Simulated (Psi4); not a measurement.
Property calculation, with input and output: SnClF₃

- system: SnClF₃, SMILES [F][Sn]([F])([F])[Cl]
- method: PBE0/def2-TZVPP, RKS, dispersion D4, core potentials def2 (Psi4 1.11)

The geometry was optimised with PBE0/def2-TZVP.

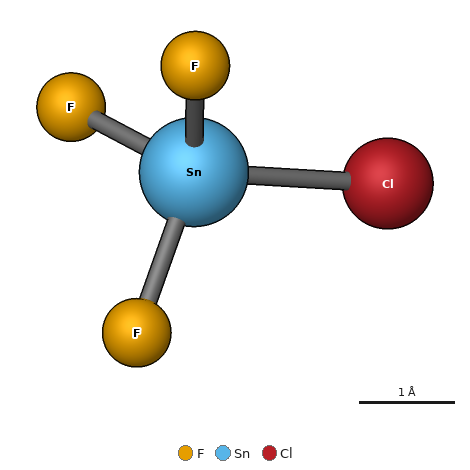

**Figure 1.** The structure (ball-and-stick view, seen at a tilt). Sticks mark near contacts.

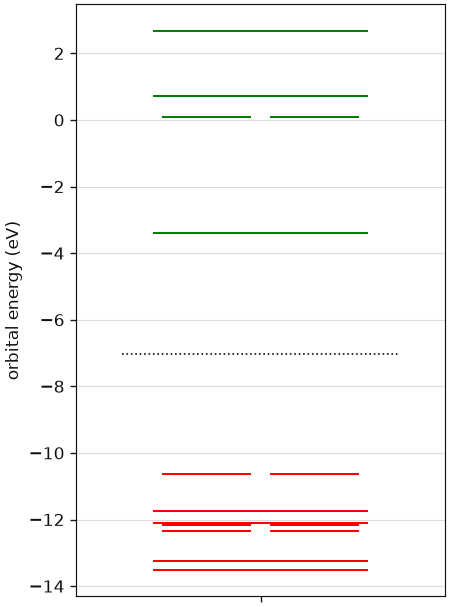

**Figure 2.** Orbital energies near the frontier; the dotted line parts filled from empty levels, and levels within 0.02 eV of each other stand side by side. Highest filled −10.64 eV, lowest empty −3.40 eV, 7.24 eV apart.

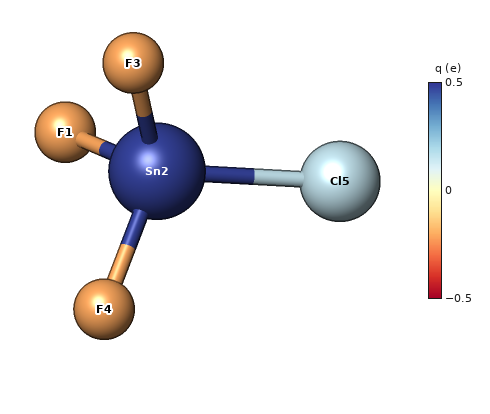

**Figure 3.** Löwdin charges, as the colour of each atom (ball-and-stick view, seen at a tilt; atoms are numbered from 1 in the order of the input). By element: F −0.21, Sn +0.48 and Cl +0.15 e.

The input that produced these results follows, with the program's output.

### Input (calc.inp)
```
memory 4400 MB

molecule {
  0 1
  F
  Sn 1 1.881842
  F 2 1.881681 1 107.16211
  F 2 1.881864 3 107.21731 1 -114.83051
  Cl 2 2.261746 3 111.65962 1 122.5658
  symmetry c1
}

set basis def2-TZVPP
set reference rks
set scf_type df
set dft_radial_points 99
set dft_spherical_points 590

energy_value, wavefunction = energy('pbe0-d4', return_wfn=True)
oeprop(wavefunction, 'DIPOLE', 'MULLIKEN_CHARGES', 'LOWDIN_CHARGES', 'WIBERG_LOWDIN_INDICES', title='PBE0-D4')
```

Launched with:
```bash
psi4 -n 2 calc.inp calc.out
```

### Log
```
Psi4 1.11 release

   => Loading Basis Set <=

    Name: DEF2-TZVPP
    Role: ORBITAL
    Keyword: BASIS

    !!!  WARNING: ECP capability is in beta. Please check occupations closely.  !!!

   => PBE0-D4(BJ,EEQ)ATM: Empirical Dispersion <=

        a1 =       0.400856
        a2 =       5.029288
       alp =      16.000000
        s6 =       1.000000
        s8 =       1.200655
        s9 =       1.000000
        ga =       3.000000
        gc =       2.000000
        wf =       6.000000

         ---------------------------------------------------------
                                   SCF
                              RKS Reference
                        2 Threads,   4196 MiB Core
         ---------------------------------------------------------

  ==> Geometry <==

    Molecular point group: c1
    Full point group: C1

    Geometry (in Angstrom), charge = 0, multiplicity = 1:

       Center              X                  Y                   Z               Mass
    ------------   -----------------  -----------------  -----------------  -----------------
         F            0.146110753715    -0.093232488823    -1.950597336745    18.998403162730
         SN           0.146110753715    -0.093232488823    -0.068755336745   119.902201630000
         F            0.146110753715    -1.891129208366     0.486484045521    18.998403162730
         F            1.777471503369     0.661728651090     0.488117984761    18.998403162730
         CL          -1.625442613498     1.038258156469     0.766003643591    34.968852682000

  Running in c1 symmetry.

  Rotational constants: A =      0.09670  B =      0.05891  C =      0.05890 [cm^-1]
  Rotational constants: A =   2898.89937  B =   1766.22170  C =   1765.69533 [MHz]
  Nuclear repulsion =  367.705203458237804

  Charge       = 0
  Multiplicity = 1
  Electrons    = 66
  Nalpha       = 33
  Nbeta        = 33

  ==> Algorithm <==

  SCF Algorithm Type is DF.
  DIIS enabled.
  MOM disabled.
  Fractional occupation disabled.
  Guess Type is SAD.
  Energy threshold   = 1.00e-06
  Density threshold  = 1.00e-06
  Integral threshold = 1.00e-12

  ==> Primary Basis <==

  Basis Set: DEF2-TZVPP
    Blend: DEF2-TZVPP
    Number of shells: 63
    Number of basis functions: 185
    Number of Cartesian functions: 215
    Spherical Harmonics?: true
    Max angular momentum: 3

  Core potential: DEF2-TZVPP
    Number of shells: 4
    Number of ECP primitives: 18
    Number of ECP core electrons: 28
    Max angular momentum: 3

  ==> DFT Potential <==

   => LibXC <=

    Version 7.1.2

   => Composite Functional: PBE0-D4BJEEQATM <=

    PBE0-d4bjeeqatm Hyb-GGA Exchange-Correlation Functional

    Deriv               =              1
    GGA                 =           TRUE
    Meta                =          FALSE

    Exchange Hybrid     =           TRUE
    MP2 Hybrid          =          FALSE

   => Exchange Functionals <=

    0.7500   Perdew, Burke & Ernzerhof

   => Exact (HF) Exchange <=

    0.2500               HF

   => Correlation Functionals <=

    1.0000   Perdew, Burke & Ernzerhof

   => LibXC Density Thresholds  <==

    XC_HYB_GGA_XC_PBEH:  1.00E-15

   => Molecular Quadrature <=

    Radial Scheme          =       TREUTLER
    Pruning Scheme         =           NONE
    Nuclear Scheme         =       TREUTLER

    Blocking Scheme        =         OCTREE
    BS radius alpha        =              1
    Pruning alpha          =              1
    Radial Points          =             99
    Spherical Points       =            590
    Total Points           =         280212
    Total Blocks           =           2128
    Max Points             =            256
    Max Functions          =            165
    Weights Tolerance      =       1.00E-15

   => Loading Basis Set <=

    Name: (DEF2-TZVPP AUX)
    Role: JKFIT
    Keyword: DF_BASIS_SCF

  ==> Integral Setup <==

  DFHelper Memory: AOs need 0.144 GiB; user supplied 2.160 GiB.
  SCF_SUBTYPE=INCORE selected. In-core MEM_DF algorithm will be used.
  Using in-core AOs.

  ==> MemDFJK: Density-Fitted J/K Matrices <==

    J tasked:                   Yes
    K tasked:                   Yes
    wK tasked:                   No
    Memory [MiB]:              2211
    Algorithm:                 Core
    Schwarz Cutoff:           1E-12
    Mask sparsity (%):       9.9284
    Fitting Condition:        1E-10

   => Auxiliary Basis Set <=

  Basis Set: (DEF2-TZVPP AUX)
    Blend: DEF2-UNIVERSAL-JKFIT
    Number of shells: 159
    Number of basis functions: 577
    Number of Cartesian functions: 743
    Spherical Harmonics?: true
    Max angular momentum: 5

  Cached 100.0% of DFT collocation blocks in 0.913 [GiB].

  Minimum eigenvalue in the overlap matrix is 3.7572453300E-03.
  Reciprocal condition number of the overlap matrix is 8.7731043605E-04.
    Using symmetric orthogonalization.

  ==> Pre-Iterations <==

  SCF Guess: Superposition of Atomic Densities via on-the-fly atomic UHF (no occupation information).

 WARNING: Atomic UHF is not converging! Try casting from a smaller basis or call Rob at CCMST.
   -------------------------
    Irrep   Nso     Nmo
   -------------------------
     A        185     185
   -------------------------
    Total     185     185
   -------------------------

  ==> Iterations <==

                           Total Energy        Delta E     RMS |[F,P]|

   @DF-RKS iter SAD:  -972.15066770171109   -9.72151e+02   0.00000e+00
   @DF-RKS iter   1:  -973.64308038515787   -1.49241e+00   4.70770e-03 ADIIS/DIIS
   @DF-RKS iter   2:  -973.44341623500964    1.99664e-01   6.51483e-03 ADIIS/DIIS
   @DF-RKS iter   3:  -973.87577817534475   -4.32362e-01   1.11470e-03 ADIIS/DIIS
   @DF-RKS iter   4:  -973.88844332616463   -1.26652e-02   1.89802e-04 ADIIS/DIIS
   @DF-RKS iter   5:  -973.88873054811734   -2.87222e-04   8.28380e-05 DIIS
   @DF-RKS iter   6:  -973.88882238144311   -9.18333e-05   2.13247e-05 DIIS
   @DF-RKS iter   7:  -973.88882679972266   -4.41828e-06   6.36679e-06 DIIS
   @DF-RKS iter   8:  -973.88882730847558   -5.08753e-07   1.51972e-06 DIIS
   @DF-RKS iter   9:  -973.88882734026390   -3.17883e-08   3.59464e-07 DIIS
  Energy and wave function converged.

  ==> Post-Iterations <==

   Electrons on quadrature grid:
      Ntotal   =   65.9999951550 ; deviation = -4.845e-06

    Orbital Energies [Eh]
    ---------------------

    Doubly Occupied:

       1A   -101.753069     2A    -24.778837     3A    -24.778821
       4A    -24.778787     5A     -9.579097     6A     -7.311896
       7A     -7.305410     8A     -7.305409     9A     -5.245737
      10A     -3.580327    11A     -3.579329    12A     -3.579321
      13A     -1.243193    14A     -1.243155    15A     -1.228631
      16A     -1.144050    17A     -1.144044    18A     -1.143999
      19A     -1.109827    20A     -1.109793    21A     -0.883794
      22A     -0.591360    23A     -0.496210    24A     -0.496179
      25A     -0.486280    26A     -0.453268    27A     -0.453254
      28A     -0.447006    29A     -0.446987    30A     -0.445330
      31A     -0.431792    32A     -0.391004    33A     -0.391002

    Virtual:

      34A     -0.125080    35A      0.003275    36A      0.003363
      37A      0.026896    38A      0.098033    39A      0.115208
      40A      0.115240    41A      0.159492    42A      0.211855
      43A      0.211859    44A      0.215366    45A      0.252648
      46A      0.252774    47A      0.341362    48A      0.341367
      49A      0.351021    50A      0.419741    51A      0.419758
      52A      0.456355    53A      0.488566    54A      0.488594
      55A      0.535975    56A      0.582301    57A      0.582318
      58A      0.615035    59A      0.639000    60A      0.639012
      61A      0.668096    62A      0.697678    63A      0.697741
      64A      0.739321    65A      0.739324    66A      0.756996
      67A      0.774526    68A      0.846678    69A      0.846709
      70A      0.875879    71A      0.940455    72A      0.940498
      73A      0.974948    74A      0.980335    75A      0.990430
      76A      0.990490    77A      1.055282    78A      1.058750
      79A      1.058829    80A      1.248126    81A      1.248183
      82A      1.288125    83A      1.722790    84A      1.722801
      85A      1.808457    86A      1.817742    87A      1.817760
      88A      1.924274    89A      1.955310    90A      1.955353
      91A      1.983469    92A      1.988257    93A      1.988305
      94A      1.990934    95A      2.033603    96A      2.033614
      97A      2.046037    98A      2.055450    99A      2.098731
     100A      2.098910   101A      2.108303   102A      2.131647
     103A      2.136204   104A      2.136240   105A      2.206693
     106A      2.206700   107A      2.225223   108A      2.259394
     109A      2.259611   110A      2.494681   111A      2.494862
     112A      2.503553   113A      2.530304   114A      2.600330
     115A      2.600537   116A      2.609875   117A      2.659958
     118A      2.660165   119A      2.744837   120A      3.205897
     121A      3.250970   122A      3.257511   123A      3.257572
     124A      3.289363   125A      3.289386   126A      3.328903
     127A      3.598551   128A      3.598832   129A      3.919102
     130A      4.010106   131A      4.063902   132A      4.064096
     133A      6.848356   134A      6.852785   135A      6.852805
     136A      6.866442   137A      6.867247   138A      6.867265
     139A      6.870636   140A      6.870654   141A      6.873954
     142A      6.874755   143A      6.874784   144A      6.876091
     145A      6.880240   146A      6.880268   147A      6.894762
     148A      6.895585   149A      6.897202   150A      6.897246
     151A      6.908969   152A      6.916270   153A      6.916291
     154A      8.029861   155A      8.029881   156A      8.113427
     157A      8.113437   158A      8.156007   159A      8.259423
     160A      8.280707   161A      8.280736   162A      8.303256
     163A      8.303284   164A      8.321811   165A      8.440137
     166A      8.461192   167A      8.461566   168A      8.478032
     169A      8.478132   170A      8.493460   171A      8.723030
     172A      8.729661   173A      8.729822   174A     10.713813
     175A     10.713822   176A     10.923522   177A     24.953415
     178A     36.559108   179A     36.925534   180A     36.925661
     181A     36.931752   182A     56.869136   183A     56.968029
     184A     56.968098   185A    113.626809

    Final Occupation by Irrep:
              A
    DOCC [    33 ]
    NA   [    33 ]
    NB   [    33 ]

  @DF-RKS Final Energy:  -973.88882734026390

   => Energetics <=

    Nuclear Repulsion Energy =            367.7052034582378042
    One-Electron Energy =               -2162.9698723173150938
    Two-Electron Energy =                 880.0975265022633494
    DFT Exchange-Correlation Energy =     -58.7178038929398554
    Empirical Dispersion Energy =          -0.0038810905100229
    VV10 Nonlocal Energy =                  0.0000000000000000
    Total Energy =                       -973.8888273402639015

Computation Completed

Properties will be evaluated at   0.000000,   0.000000,   0.000000 [a0]

Properties computed using the SCF density matrix

 Multipole Moments:

 ------------------------------------------------------------------------------------
     Multipole            Electronic (a.u.)      Nuclear  (a.u.)        Total (a.u.)
 ------------------------------------------------------------------------------------

 L = 1.  Multiply by 2.5417464519 to convert [e a0] to [Debye]
 Dipole X            :         10.4718165          -10.9431220           -0.4713054
 Dipole Y            :         -6.6818770            6.9836274            0.3017504
 Dipole Z            :         -4.9274183            5.1504236            0.2230053
 Magnitude           :                                                    0.6024230

 ------------------------------------------------------------------------------------

	total time  =         15 seconds =       0.25 minutes

Properties will be evaluated at   0.000000,   0.000000,   0.000000 [a0]

Properties computed using the PBE0-D4 density matrix

 Multipole Moments:

 ------------------------------------------------------------------------------------
     Multipole            Electronic (a.u.)      Nuclear  (a.u.)        Total (a.u.)
 ------------------------------------------------------------------------------------

 L = 1.  Multiply by 2.5417464519 to convert [e a0] to [Debye]
 Dipole X            :         10.4718165          -10.9431220           -0.4713054
 Dipole Y            :         -6.6818770            6.9836274            0.3017504
 Dipole Z            :         -4.9274183            5.1504236            0.2230053
 Magnitude           :                                                    0.6024230

 ------------------------------------------------------------------------------------
  Mulliken Charges: (a.u.)
   Center  Symbol    Alpha    Beta     Spin     Total
       1     F     4.71403  4.71403  0.00000 -0.42806
       2    SN    10.21944 10.21944  0.00000  1.56112
       3     F     4.71400  4.71400  0.00000 -0.42801
       4     F     4.71402  4.71402  0.00000 -0.42804
       5    CL     8.63851  8.63851  0.00000 -0.27701

   Total alpha = 33.00000, Total beta = 33.00000, Total charge =  0.00000

  Lowdin Charges: (a.u.)
   Center  Symbol    Alpha    Beta     Spin     Total
       1     F     4.60434  4.60434  0.00000 -0.20869
       2    SN    10.76131 10.76131  0.00000  0.47738
       3     F     4.60430  4.60430  0.00000 -0.20860
       4     F     4.60434  4.60434  0.00000 -0.20868
       5    CL     8.42571  8.42571  0.00000  0.14858

  Total alpha = 33.00000, Total beta = 33.00000, Total charge =  0.00000

  Wiberg Bond Indices using Orthogonal Lowdin Orbitals:

  Irrep: 1 Size: 5 x 5

                 1                   2                   3                   4                   5

    1     0.00000000000000     1.38818641248707     0.03097839945317     0.03095251451624     0.04314471425847
    2     1.38818641248707     0.00000000000000     1.38839933389734     1.38818897745520     1.74838670623667
    3     0.03097839945317     1.38839933389734     0.00000000000000     0.03095130991216     0.04314571411733
    4     0.03095251451624     1.38818897745520     0.03095130991216     0.00000000000000     0.04315811039933
    5     0.04314471425847     1.74838670623667     0.04314571411733     0.04315811039933     0.00000000000000

  Atomic Valences:

 #  #
 Irrep: 1
      1:    1.493262040714949
      2:    5.913161430076290
      3:    1.493474757380002
      4:    1.493250912282930
      5:    1.877835245011810

    Psi4 run time: 0:00:14.72
```

### Key numbers

```json
{"quantity": "outcome", "value": "converged"}
{"quantity": "total energy", "value": "−973.888827 hartree"}
{"quantity": "dispersion energy", "value": "−0.003881 hartree"}
{"quantity": "basis functions", "value": "185"}
{"quantity": "HOMO", "value": "−10.64 eV"}
{"quantity": "LUMO", "value": "−3.40 eV"}
{"quantity": "dipole moment", "value": "1.53 D"}
{"quantity": "hardware", "value": "2 threads of Intel Xeon @ 2.50GHz (Skylake/Cascade Lake), 12 GiB of memory available, shared host"}
{"quantity": "wall time", "value": "17 s (CPU time 44 s)"}
{"quantity": "peak memory", "value": "1.3 GiB"}
```
